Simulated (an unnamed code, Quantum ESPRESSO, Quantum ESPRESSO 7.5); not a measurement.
# Complex bands of CaS, rock salt type, lattice constant set to 5.624 Å

How good a tunnel barrier is CaS, rock salt type, lattice constant set to 5.624 Å?

Calculated with Quantum ESPRESSO 7.5; plane-wave DFT, LDA, GBRV ultrasoft pseudopotentials (cross-check by the unnamed code with PAW datasets).

## Step 1: Set-up

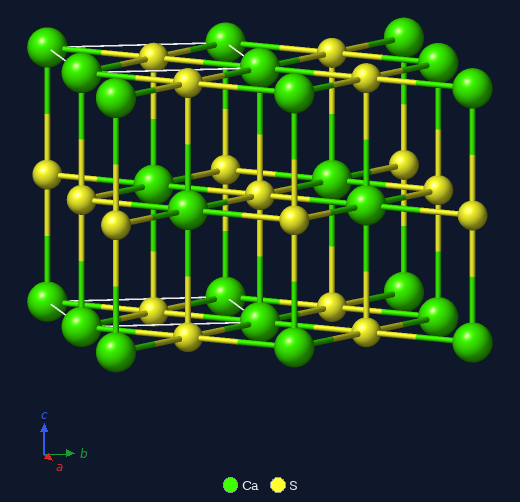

The starting structure, seen from the side, with the c axis up (calcium green, sulfur yellow). 2×2×1 cells are drawn. Some periodic images of atoms are drawn too.

Coordinates:

```cif
data_structure
_symmetry_space_group_name_H-M 'Fm-3m'
_symmetry_Int_Tables_number 225
_cell_length_a 5.6240
_cell_length_b 5.6240
_cell_length_c 5.6240
_cell_angle_alpha 90.000
_cell_angle_beta 90.000
_cell_angle_gamma 90.000
_cell_volume 177.88
loop_
_atom_site_label
_atom_site_type_symbol
_atom_site_symmetry_multiplicity
_atom_site_Wyckoff_symbol
_atom_site_fract_x
_atom_site_fract_y
_atom_site_fract_z
_atom_site_occupancy
Ca1 Ca 4 a 0.00000 0.00000 0.00000 1
S1 S 4 b 0.00000 0.50000 0.00000 1
```

## Step 2: Ground state

pwcond needs a cell whose third axis lies along the current and stands perpendicular to the other two.

Input file scf.in:

```
&control
  prefix = 'scf'
  outdir = './out'
  pseudo_dir = './pseudo'
  calculation = 'scf'
  tprnfor = .true.
/
&system
  ibrav = 0
  nat = 4
  ntyp = 2
  ecutwfc = 40
  ecutrho = 200
  occupations = 'fixed'
  nbnd = 20
/
&electrons
  conv_thr = 1e-09
  mixing_beta = 0.6
  electron_maxstep = 120
/
ATOMIC_SPECIES
  Ca  40.0780  ca_lda_v1.uspp.F.UPF
  S   32.0600  s_lda_v1.4.uspp.F.UPF
CELL_PARAMETERS angstrom
  3.97676853739314 0.00000000000000 0.00000000000000
  0.00000000000000 3.97676853739314 0.00000000000000
  0.00000000000000 0.00000000000000 5.62400000000000
ATOMIC_POSITIONS crystal
  Ca  0.000000000000 0.000000000000 0.000000000000
  S   0.500000000000 0.500000000000 0.000000000000
  Ca  0.500000000000 0.500000000000 0.500000000000
  S   0.000000000000 0.000000000000 0.500000000000
K_POINTS automatic
  6 6 6 0 0 0
```

The run is started by

```console
$ OMP_NUM_THREADS=1 mpirun -n 2 pw.x -nk 2 -in scf.in > scf.out
```

Log:

```text
Program PWSCF v.7.5 starts
[citation notice left out]

     Parallel version (MPI & OpenMP), running on       2 processor cores
     Number of MPI processes:                 2
     Threads/MPI process:                     1

     MPI processes distributed on     1 nodes
[...]
Current dimensions of program PWSCF are:
     Max number of different atomic species (ntypx) = 10
     Max number of k-points (npk) =  40000
     Max angular momentum in pseudopotentials (lmaxx) =  4
     Found identity + ( -0.5000 -0.5000 -0.5000) symmetry
     This is a supercell, fractional translations are disabled
     Message from routine setup:
     using ibrav=0 with symmetry is DISCOURAGED, use correct ibrav instead

     K-points division:     npool     =       2
     Subspace diagonalization in iterative solution of the eigenvalue problem:
     a serial algorithm will be used

     G-vector sticks info
     --------------------
     sticks:   dense  smooth     PW     G-vecs:    dense   smooth      PW
     Sum         885     717    221                28675    20399    3483

     Using Slab Decomposition

     bravais-lattice index     =            0
     lattice parameter (alat)  =       7.5150  a.u.
     unit-cell volume          =     600.2091 (a.u.)^3
     number of atoms/cell      =            4
     number of atomic types    =            2
     number of electrons       =        32.00
     number of Kohn-Sham states=           20
     kinetic-energy cutoff     =      40.0000  Ry
     charge density cutoff     =     200.0000  Ry
     scf convergence threshold =      1.0E-09
     mixing beta               =       0.6000
     number of iterations used =            8  plain     mixing
     Exchange-correlation=  SLA  PZ   NOGX NOGC
                           (   1   1   0   0   0   0   0)

     celldm(1)=   7.515003  celldm(2)=   0.000000  celldm(3)=   0.000000
     celldm(4)=   0.000000  celldm(5)=   0.000000  celldm(6)=   0.000000

     crystal axes: (cart. coord. in units of alat)
               a(1) = (   1.000000   0.000000   0.000000 )
               a(2) = (   0.000000   1.000000   0.000000 )
               a(3) = (   0.000000   0.000000   1.414214 )

     reciprocal axes: (cart. coord. in units 2 pi/alat)
               b(1) = (  1.000000  0.000000  0.000000 )
               b(2) = (  0.000000  1.000000  0.000000 )
               b(3) = (  0.000000  0.000000  0.707107 )

     PseudoPot. # 1 for Ca read from file:
     ./pseudo/ca_lda_v1.uspp.F.UPF
     Pseudo is Ultrasoft + core correction, Zval = 10.0
     Generated by new atomic code, or converted to UPF format
     Using radial grid of  845 points,  6 beta functions with:
                l(1) =   0
                l(2) =   0
                l(3) =   1
                l(4) =   1
                l(5) =   2
                l(6) =   2
     Q(r) pseudized with  8 coefficients,  rinner =    1.500   1.500   1.500
                                                       1.500   1.500

     PseudoPot. # 2 for S  read from file:
     ./pseudo/s_lda_v1.4.uspp.F.UPF
     Pseudo is Ultrasoft + core correction, Zval =  6.0
     Generated by new atomic code, or converted to UPF format
     Using radial grid of  907 points,  6 beta functions with:
                l(1) =   0
                l(2) =   0
                l(3) =   1
                l(4) =   1
                l(5) =   2
                l(6) =   2
     Q(r) pseudized with  8 coefficients,  rinner =    1.300   1.300   1.300
                                                       1.300   1.300

     atomic species   valence    mass     pseudopotential
     Ca               10.00    40.07800     Ca( 1.00)
     S                 6.00    32.06000     S ( 1.00)

     16 Sym. Ops., with inversion, found

   Cartesian axes

     site n.     atom                  positions (alat units)
         1        Ca     tau(   1) = (   0.0000000   0.0000000   0.0000000  )
         2        S      tau(   2) = (   0.5000000   0.5000000   0.0000000  )
         3        Ca     tau(   3) = (   0.5000000   0.5000000   0.7071068  )
         4        S      tau(   4) = (   0.0000000   0.0000000   0.7071068  )

     number of k points=    40
                       cart. coord. in units 2pi/alat
        k(    1) = (   0.0000000   0.0000000   0.0000000), wk =   0.0092593
        k(    2) = (   0.0000000   0.0000000   0.1178511), wk =   0.0185185
        k(    3) = (   0.0000000   0.0000000   0.2357023), wk =   0.0185185
        k(    4) = (   0.0000000   0.0000000  -0.3535534), wk =   0.0092593
        k(    5) = (   0.0000000   0.1666667   0.0000000), wk =   0.0370370
        k(    6) = (   0.0000000   0.1666667   0.1178511), wk =   0.0740741
        k(    7) = (   0.0000000   0.1666667   0.2357023), wk =   0.0740741
        k(    8) = (   0.0000000   0.1666667  -0.3535534), wk =   0.0370370
        k(    9) = (   0.0000000   0.3333333   0.0000000), wk =   0.0370370
        k(   10) = (   0.0000000   0.3333333   0.1178511), wk =   0.0740741
[...]
k(   40) = (  -0.5000000  -0.5000000  -0.3535534), wk =   0.0092593

     Dense  grid:    28675 G-vectors     FFT dimensions: (  36,  36,  48)

     Smooth grid:    20399 G-vectors     FFT dimensions: (  32,  32,  45)

     Estimated max dynamical RAM per process >      80.32 MB

     Estimated total dynamical RAM >     153.64 MB

     Check: negative core charge=   -0.000001

     Initial potential from superposition of free atoms

     starting charge      31.9905, renormalised to      32.0000
     Starting wfcs are   28 randomized atomic wfcs

     total cpu time spent up to now is        1.8 secs

     per-process dynamical memory:    42.5 Mb

     Self-consistent Calculation

     iteration #  1     ecut=    40.00 Ry     beta= 0.60
     Davidson diagonalization with overlap
     ethr =  1.00E-02,  avg # of iterations =  2.2

     Threshold (ethr) on eigenvalues was too large:
     Diagonalizing with lowered threshold

     Davidson diagonalization with overlap
     ethr =  4.50E-04,  avg # of iterations =  1.9

     total cpu time spent up to now is        4.2 secs

     total energy              =    -198.62541667 Ry
     estimated scf accuracy    <       0.13574011 Ry

     iteration #  2     ecut=    40.00 Ry     beta= 0.60
[...]
total energy              =    -198.66148652 Ry
     estimated scf accuracy    <       0.02221938 Ry

     iteration #  3     ecut=    40.00 Ry     beta= 0.60
[...]
total energy              =    -198.66475959 Ry
     estimated scf accuracy    <       0.00150823 Ry

     iteration #  4     ecut=    40.00 Ry     beta= 0.60
[...]
total energy              =    -198.66507920 Ry
     estimated scf accuracy    <       0.00128860 Ry

     iteration #  5     ecut=    40.00 Ry     beta= 0.60
[...]
total energy              =    -198.66545380 Ry
     estimated scf accuracy    <       0.00005556 Ry

     iteration #  6     ecut=    40.00 Ry     beta= 0.60
[...]
c_bands:  2 eigenvalues not converged
[...]
total energy              =    -198.66546796 Ry
     estimated scf accuracy    <       0.00000336 Ry

     iteration #  7     ecut=    40.00 Ry     beta= 0.60
[...]
total energy              =    -198.66547010 Ry
     estimated scf accuracy    <       0.00000032 Ry

     iteration #  8     ecut=    40.00 Ry     beta= 0.60
[...]
total energy              =    -198.66547003 Ry
     estimated scf accuracy    <       0.00000024 Ry

     iteration #  9     ecut=    40.00 Ry     beta= 0.60
[...]
total energy              =    -198.66547012 Ry
     estimated scf accuracy    <       0.00000006 Ry

     iteration # 10     ecut=    40.00 Ry     beta= 0.60
[...]
total energy              =    -198.66547012 Ry
     estimated scf accuracy    <       0.00000001 Ry

     iteration # 11     ecut=    40.00 Ry     beta= 0.60
[...]
End of self-consistent calculation

          k = 0.0000 0.0000 0.0000 (  2541 PWs)   bands (ev):

   -32.5008 -32.4811 -13.8793 -13.7871 -13.7871 -13.7269 -13.7269 -13.7269
    -5.2317  -4.5525   3.8010   5.3497   5.3497   6.1966   6.1966   6.1966
     8.2567  10.1541  10.1541  10.3080

          k = 0.0000 0.0000 0.1179 (  2565 PWs)   bands (ev):

   -32.4994 -32.4824 -13.8728 -13.7830 -13.7830 -13.7410 -13.7309 -13.7309
    -5.1600  -4.5655   3.7628   5.3762   5.3762   5.6787   6.0878   6.0878
     8.3501   9.9708  10.4383  10.4385

          k = 0.0000 0.0000 0.2357 (  2586 PWs)   bands (ev):

   -32.4958 -32.4860 -13.8523 -13.7765 -13.7720 -13.7720 -13.7419 -13.7419
    -4.9790  -4.6281   3.7833   4.7773   5.4634   5.4634   5.8524   5.8524
     8.6214   9.5338  10.9020  11.1556

          k = 0.0000 0.0000-0.3536 (  2598 PWs)   bands (ev):

   -32.4909 -32.4909 -13.8182 -13.8182 -13.7569 -13.7569 -13.7569 -13.7569
    -4.7737  -4.7737   4.0926   4.0926   5.6241   5.6241   5.6241   5.6241
     9.0391   9.0392  11.3368  11.3370

          k = 0.0000 0.1667 0.0000 (  2563 PWs)   bands (ev):

   -32.4982 -32.4812 -13.8671 -13.8121 -13.7796 -13.7611 -13.7351 -13.7275
    -5.0902  -4.4874   3.9075   4.6859   5.2162   5.3713   5.8679   5.9670
     8.9864  10.2091  10.3288  10.5451

          k = 0.0000 0.1667 0.1179 (  2569 PWs)   bands (ev):

   -32.4970 -32.4823 -13.8703 -13.8001 -13.7811 -13.7761 -13.7310 -13.7309
    -5.0224  -4.4943   3.7942   4.7878   5.0721   5.2350   5.7861   5.7861
     9.0664  10.1887  10.5675  10.5675

[...]
highest occupied, lowest unoccupied level (ev):     6.1966    8.2567

!    total energy              =    -198.66547013 Ry
     estimated scf accuracy    <          2.6E-10 Ry

     The total energy is the sum of the following terms:
     one-electron contribution =     -53.18014112 Ry
     hartree contribution      =      37.02683135 Ry
     xc contribution           =     -40.56221994 Ry
     ewald contribution        =    -141.94994042 Ry

     convergence has been achieved in  11 iterations

     Forces acting on atoms (cartesian axes, Ry/au):

     atom    1 type  1   force =     0.00000000    0.00000000    0.00000000
     atom    2 type  2   force =     0.00000000    0.00000000    0.00000000
     atom    3 type  1   force =     0.00000000    0.00000000    0.00000000
     atom    4 type  2   force =     0.00000000    0.00000000    0.00000000

     Total force =     0.000000     Total SCF correction =     0.000000

[...]
=------------------------------------------------------------------------------=
   JOB DONE.
=------------------------------------------------------------------------------=
```

Elapsed: 23 s, on 2 MPI ranks of Intel Xeon Platinum 8488C (Sapphire Rapids), shared host; peak memory 0.18 GiB.

This step gave:

| Property | Result |
| --- | --- |
| free energy | -2702.9814 eV |
| valence top, on the run's zero | 6.197 eV |
| conduction bottom, on the run's zero | 8.257 eV |
| gap by band count | 2.060 eV |

The program's own clock; routines nest. Time by routine:

```tsv
routine	wall time (s)	calls
PWSCF	22.54	1
electrons	20.21	1
c_bands	15.19	12
cegterg	12.32	240
h_psi	8.81	1137
vloc_psi	6.66	1137
fftw	6.45	31944
sum_band	3.62	12
init_run	1.64	1
calbec	1.62	1457
newd	1.37	12
h_psi:calbec	1.13	1137
add_vuspsi	0.9	1137
s_psi	0.85	1137
```

The run needed 11 iterations to bring the estimated error under 1e-09 Ry.

(Part 1 of 3 ends here.)

[Logs are printed without paths, hosts, clocks, repeated set-up lines and the standing remarks that a program may print on its own settings, such as how far it seeks lower states.]

[Hosts, paths, dates, database ids (printed as entryN), source tags and the programs' standing remarks are cut or masked in the printed files.]

[Maps of the electrostatic potential energy from the unnamed code leave out the sawtooth potential of an applied field or a dipole correction, so their vacuum need not be flat; planar profiles and work functions include it.]
